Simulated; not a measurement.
## Electronic structure of CH₄ClInO in real space

```json
{"atom": "In", "x (Å)": "0.0993", "y (Å)": "0.9121", "z (Å)": "0.7126"}
{"atom": "O", "x (Å)": "-0.0177", "y (Å)": "-1.5169", "z (Å)": "0.5249"}
{"atom": "C", "x (Å)": "0.3259", "y (Å)": "0.8589", "z (Å)": "-1.3115"}
{"atom": "H", "x (Å)": "-0.2627", "y (Å)": "-1.4511", "z (Å)": "-0.4109"}
{"atom": "Cl", "x (Å)": "-1.0438", "y (Å)": "0.8981", "z (Å)": "2.7390"}
{"atom": "H", "x (Å)": "-0.7392", "y (Å)": "-1.9585", "z (Å)": "0.9836"}
{"atom": "H", "x (Å)": "0.3421", "y (Å)": "1.8733", "z (Å)": "-1.7234"}
{"atom": "H", "x (Å)": "1.2961", "y (Å)": "0.3839", "z (Å)": "-1.5143"}
```

The product side of a reaction path; geometry: PBE0-D4/def2-TZVP; core potentials replace the inner electrons of In.

The calculation used RKS PBE0-D4/def2-TZVPP.

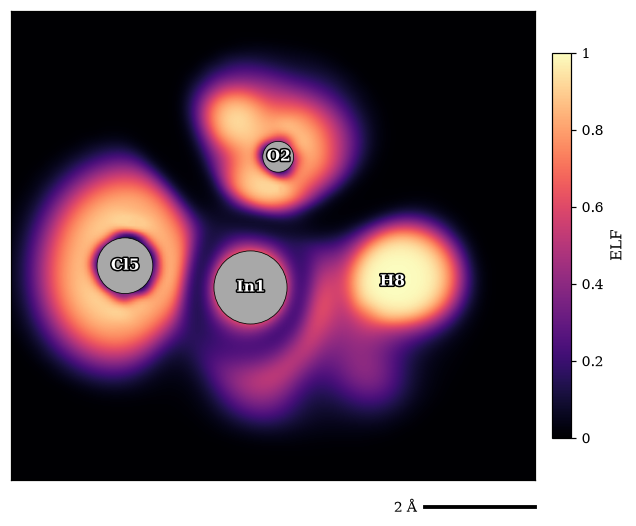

Figure 1. Electron localisation function on the plane of atoms O2, In1 and Cl5. Grey discs cover the atomic cores.

What does the map show?

Atoms in the plane: In, O, Cl and H. In–Cl (2.33 Å): the ELF peaks at about 0.80 in the valence shell of Cl, 0.8 Å from its nucleus, and drops to about 0.15 between the two atoms. In–O (2.44 Å): the ELF is about 0.10 at the midpoint. The ELF also peaks beside Cl5, away from the bonds: lone-pair regions.

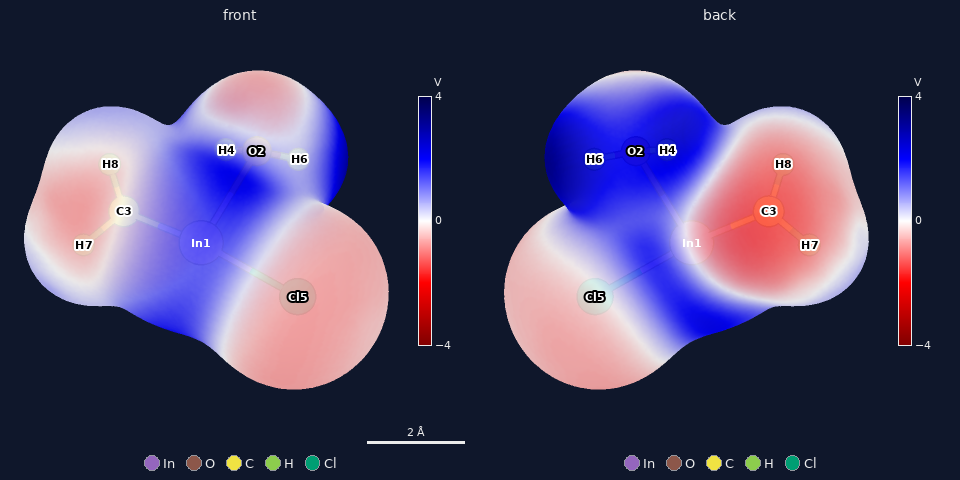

Figure 2. The molecular electrostatic potential painted on the density surface at 0.002 e/bohr³, seen from the front and from behind; red is negative and blue positive.

Describe the electrostatic potential map.

The most negative region (about −1.4 V) lies over C3, the most positive (about +3.2 V) over H6.

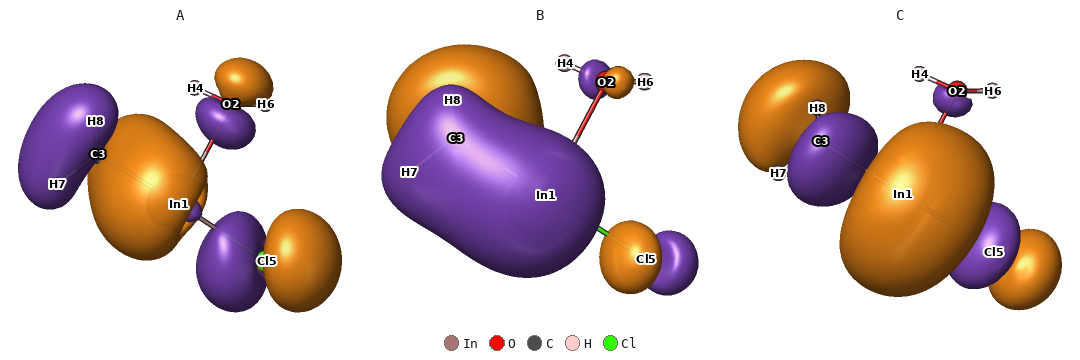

Figure 3. Three frontier orbitals at ±0.08 Å⁻³ᐟ² (orange and purple are the two phases), in no order.

Order the three orbitals by energy and name them.

A is the HOMO−1 (−8.64 eV). By Hirshfeld shares it lies mainly on C3 (about 30 %), Cl5 (about 30 %) and In1 (about 25 %). B is the HOMO (−5.89 eV). It lies mainly on C3 (about 55 %) and In1 (about 25 %). C is the LUMO (−1.88 eV). It lies mainly on In1 (about 50 %), C3 (about 30 %) and Cl5 (about 15 %).

What is the HOMO–LUMO gap?

4.01 eV between the orbital energies.

Run time: a run of the PBE0-D4/def2-TZVPP calculation behind this (8 atoms in its input) took 2.7 s of wall time on 4 threads of Arm Neoverse V1. Launch command: `dft run in.yaml --threads 4 --pin off --events-out ev --progress --plain --max-ram 9574MiB`. The host was shared, so the time is rough. The program was a development build.
